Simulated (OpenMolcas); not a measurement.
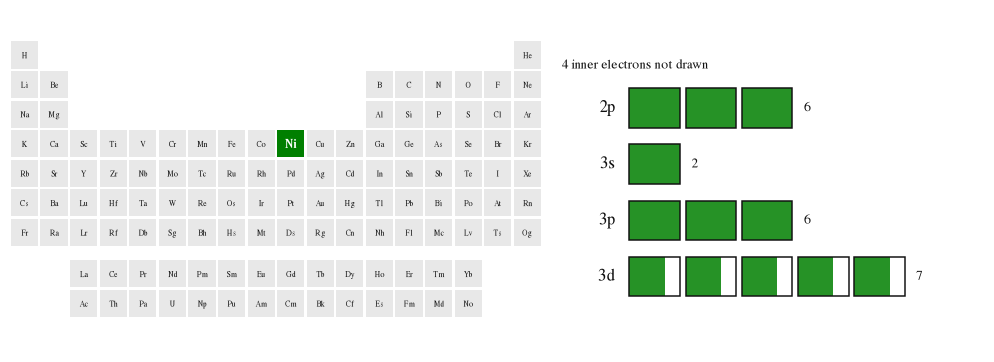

Left, the place of nickel in the periodic table; right, the outer shells of the leading configuration of the lowest level: a box for each of the 2l + 1 orbitals, shaded by the share of the shell that is filled, with the electron count at the right.

**Multiconfigurational calculation: Ni³⁺ complex (part 1 of 2)**

- system: Ni³⁺ with 6 ligands (NCH; octahedron, 1.86 Å), with no charges around it.
- method: state-averaged CASSCF, active space 7 electrons in the shell 3d, basis ANO-RCC-VDZP on the metal and ANO-RCC-VDZP on the ligands, DKH2 scalar Hamiltonian, spin-orbit coupling by RASSI with atomic mean-field integrals (OpenMolcas)

## The program's output (extracts)
```
--- SEWARD ---
Basis set label: NI.ANO-RCC...5S4P2D1F.

      Electronic valence basis set:
      ------------------
      Associated Effective Charge  28.000000 au
      Associated Actual Charge     28.000000 au
      Nuclear Model: Point charge

      Shell  nPrim  nBasis  Cartesian Spherical Contaminant
         s      21       5        X
         p      15       4        X
         d      10       2                 X
         f       6       1                 X
                  Relativistic Douglas-Kroll-Hess integrals:
                    - DKH order of Hamiltonian: 2
                    - DKH order of Properties : 0
                  Atomic mean-field integrals
--- RASSCF ---
Wave function specifications:
      -----------------------------

      Number of closed shell electrons         102
      Number of electrons in active shells       7
      Max number of holes in RAS1 space          0
      Max nr of electrons in RAS3 space          0
      Number of inactive orbitals               51
      Number of active orbitals                  5
      Number of secondary orbitals             176
      Spin quantum number                      1.5
      State symmetry                             1
Orbital specifications:
      -----------------------

      Symmetry species                           1   2
                                                ag  au
      Frozen orbitals                            0   0
      Inactive orbitals                         24  27
      Active orbitals                            5   0
      RAS1 orbitals                              0   0
      RAS2 orbitals                              5   0
      RAS3 orbitals                              0   0
      Secondary orbitals                        85  91
      Deleted orbitals                           0   0
      Number of basis functions                114 118
      Number of CSFs                            10
      Number of root(s) required                10
      Iter CI   SX   CI       RASSCF       Energy    max ROT     max BLB   max BLB  Level Ln srch  Step   QN
          iter iter root      energy       change     param      element    value   shift minimum  type update
 Nr of preliminary CI iterations:   1
      Total energies have been shifted. Add                -2000.00 au
        1   1   11    0   -75.21419332    0.00E+00   1.03E-01*  27  33 1  4.76E-01*  1.60   0.00    SX    NO
        2   1   12    0   -75.56972970   -3.56E-01*  8.37E-02    6  40 2  1.58E-01*  1.20   0.00    SX    NO
        3   1   11    0   -75.63011054   -6.04E-02* -5.35E-02   13  49 1  4.43E-02*  1.17   0.00    SX    NO
        4   1   11    0   -75.64469345   -1.46E-02* -2.80E-02   17  27 1 -2.19E-02*  1.13   0.00    SX    NO
        5   1   10    0   -75.64920723   -4.51E-03* -3.33E-02   17  27 1 -1.40E-02*  1.12   2.35    LS   YES
        6   1   10    0   -75.65137854   -2.17E-03*  1.16E-02    6  40 2 -1.87E-02*  1.11   1.13    QN   YES
        7   1    9    0   -75.65178371   -4.05E-04*  2.70E-03   27  33 1 -4.79E-03*  1.10   1.12    QN   YES
        8   1    8    0   -75.65188214   -9.84E-05* -3.84E-04   19  30 2  1.14E-03*  1.10   1.27    QN   YES
        9   1    8    0   -75.65189318   -1.10E-05*  1.47E-04   13  30 1  5.26E-04*  1.10   1.22    QN   YES
       10   1    7    0   -75.65189464   -1.46E-06*  7.27E-05   13  30 1  2.05E-04*  1.10   1.49    LS   YES
       11   1    7    0   -75.65189482   -1.78E-07* -6.36E-05   13  49 1  1.67E-04*  1.10   0.98    QN   YES
       12   1    6    0   -75.65189506   -2.41E-07* -5.30E-05   21  38 1 -8.54E-05   1.10   1.83    LS   YES
       13   1    6    0   -75.65189511   -5.13E-08* -3.86E-05   27  33 1 -8.98E-05   1.10   0.89    QN   YES
       14   1    6    0   -75.65189514   -2.73E-08*  4.11E-05   27  33 1 -3.51E-05   1.10   1.73    QN   YES
       15   1    5    0   -75.65189515   -9.96E-09   4.75E-06   13  30 1 -1.02E-05   1.10   1.04    QN   YES
      Convergence after 15 iterations
       16   1    5    0   -75.65189515   -2.28E-09   4.75E-06   13  30 1 -4.67E-06   1.10   1.04    QN   YES
      Natural orbitals and occupation numbers for root  1
      sym 1:   1.052708   1.947292   1.000000   1.947292   1.052708
      Natural orbitals and occupation numbers for root  2
      sym 1:   1.951718   1.048282   1.048282   1.951718   1.000000
      Natural orbitals and occupation numbers for root  3
      sym 1:   1.952141   1.952141   1.047859   1.047859   1.000000
::    RASSCF root number  1 Total energy:  -2075.73640377
::    RASSCF root number  2 Total energy:  -2075.73640377
::    RASSCF root number  3 Total energy:  -2075.73640377
::    RASSCF root number  4 Total energy:  -2075.66009037
::    RASSCF root number  5 Total energy:  -2075.66009037
::    RASSCF root number  6 Total energy:  -2075.66009037
::    RASSCF root number  7 Total energy:  -2075.58547385
::    RASSCF root number  8 Total energy:  -2075.58547385
::    RASSCF root number  9 Total energy:  -2075.58547385
::    RASSCF root number 10 Total energy:  -2075.57304753
--- RASSCF ---
Wave function specifications:
      -----------------------------

      Number of closed shell electrons         102
      Number of electrons in active shells       7
      Max number of holes in RAS1 space          0
      Max nr of electrons in RAS3 space          0
      Number of inactive orbitals               51
      Number of active orbitals                  5
      Number of secondary orbitals             176
      Spin quantum number                      0.5
      State symmetry                             1
Orbital specifications:
      -----------------------

      Symmetry species                           1   2
                                                ag  au
      Frozen orbitals                            0   0
      Inactive orbitals                         24  27
      Active orbitals                            5   0
      RAS1 orbitals                              0   0
      RAS2 orbitals                              5   0
      RAS3 orbitals                              0   0
      Secondary orbitals                        85  91
      Deleted orbitals                           0   0
      Number of basis functions                114 118
      Number of CSFs                            40
      Number of root(s) required                40
      Iter CI   SX   CI       RASSCF       Energy    max ROT     max BLB   max BLB  Level Ln srch  Step   QN
          iter iter root      energy       change     param      element    value   shift minimum  type update
 Nr of preliminary CI iterations:   1
      Total energies have been shifted. Add                -2000.00 au
        1   1    9    0   -75.52941691    0.00E+00  -1.02E-02   25  31 1 -1.68E-02*  1.09   0.00    SX    NO
        2   1    9    0   -75.53100324   -1.59E-03* -7.50E-03   25  31 1 -6.50E-03*  1.08   0.00    SX    NO
        3   1    9    0   -75.53166318   -6.60E-04*  4.98E-03   25  31 1 -5.76E-03*  1.08   0.00    SX    NO
        4   1    9    0   -75.53195749   -2.94E-04*  3.65E-03   25  31 1 -2.95E-03*  1.08   0.00    SX    NO
        5   1    9    0   -75.53209264   -1.35E-04*  5.32E-03   25  31 1 -2.31E-03*  1.07   2.50    LS   YES
        6   1    9    0   -75.53219690   -1.04E-04*  2.36E-03   10  40 2  1.55E-03*  1.07   1.45    LS   YES
        7   1    9    0   -75.53220796   -1.11E-05*  4.47E-04   10  40 2  2.15E-03*  1.07   1.01    QN   YES
        8   1    8    0   -75.53221225   -4.28E-06* -2.87E-04   10  40 2 -7.98E-04*  1.07   0.83    QN   YES
        9   1    8    0   -75.53221360   -1.35E-06* -2.98E-04   25  31 1  2.40E-04*  1.07   2.04    LS   YES
       10   1    8    0   -75.53221391   -3.14E-07*  1.67E-04   10  40 2  4.66E-04*  1.07   0.78    QN   YES
       11   1    7    0   -75.53221421   -2.94E-07*  8.45E-05   27  33 1 -1.15E-04*  1.07   1.51    LS   YES
       12   1    7    0   -75.53221424   -3.57E-08* -6.65E-05   10  40 2 -1.33E-04*  1.07   0.91    QN   YES
       13   1    6    0   -75.53221427   -3.31E-08* -4.96E-05   10  40 2 -4.14E-05   1.07   1.73    QN   YES
       14   1    5    0   -75.53221429   -1.27E-08*  2.31E-06   10  40 2  7.43E-06   1.07   1.03    QN   YES
       15   1    4    0   -75.53221428    2.41E-09  -1.52E-06   21  46 1  3.60E-06   1.07   0.03    QN   YES
      Convergence after 15 iterations
       16   1    4    0   -75.53221428   -5.87E-11  -1.52E-06   21  46 1  2.02E-06   1.07   0.03    QN   YES
      Natural orbitals and occupation numbers for root  1
      sym 1:   1.991606   1.977521   0.053684   1.974982   1.002208
      Natural orbitals and occupation numbers for root  2
      sym 1:   1.987757   1.985218   1.002208   1.971133   0.053684
      Natural orbitals and occupation numbers for root  3
      sym 1:   1.988785   1.821605   1.002222   1.176925   1.010463
::    RASSCF root number  1 Total energy:  -2075.72140749
::    RASSCF root number  2 Total energy:  -2075.72140749
::    RASSCF root number  3 Total energy:  -2075.64802052
::    RASSCF root number  4 Total energy:  -2075.64802052
::    RASSCF root number  5 Total energy:  -2075.64802052
::    RASSCF root number  6 Total energy:  -2075.64791314
::    RASSCF root number  7 Total energy:  -2075.64791314
::    RASSCF root number  8 Total energy:  -2075.64791314
::    RASSCF root number  9 Total energy:  -2075.61900248
::    RASSCF root number 10 Total energy:  -2075.61900248
::    RASSCF root number 11 Total energy:  -2075.61900248
::    RASSCF root number 12 Total energy:  -2075.57579276
::    RASSCF root number 13 Total energy:  -2075.57579276
::    RASSCF root number 14 Total energy:  -2075.57579276
::    RASSCF root number 15 Total energy:  -2075.57197337
::    RASSCF root number 16 Total energy:  -2075.55268234
::    RASSCF root number 17 Total energy:  -2075.55268234
::    RASSCF root number 18 Total energy:  -2075.55268234
::    RASSCF root number 19 Total energy:  -2075.54019704
::    RASSCF root number 20 Total energy:  -2075.54019704
::    RASSCF root number 21 Total energy:  -2075.52154624
::    RASSCF root number 22 Total energy:  -2075.52154624
::    RASSCF root number 23 Total energy:  -2075.52154624
::    RASSCF root number 24 Total energy:  -2075.51132283
::    RASSCF root number 25 Total energy:  -2075.51132283
::    RASSCF root number 26 Total energy:  -2075.51132283
::    RASSCF root number 27 Total energy:  -2075.50044614
::    RASSCF root number 28 Total energy:  -2075.50044614
::    RASSCF root number 29 Total energy:  -2075.50044614
::    RASSCF root number 30 Total energy:  -2075.47915371
```

(Continued in part 2.) Outcome of the run: converged.

Cost: the OpenMolcas run behind this (19 atoms in its input) took 79 s on one thread of Arm Neoverse V1. Launch command: `OMP_NUM_THREADS=1 MOLCAS_MEM=2457 MOLCAS_PROJECT=a pymolcas a.inp > a.log`. The host was shared with other jobs, which can slow a run.
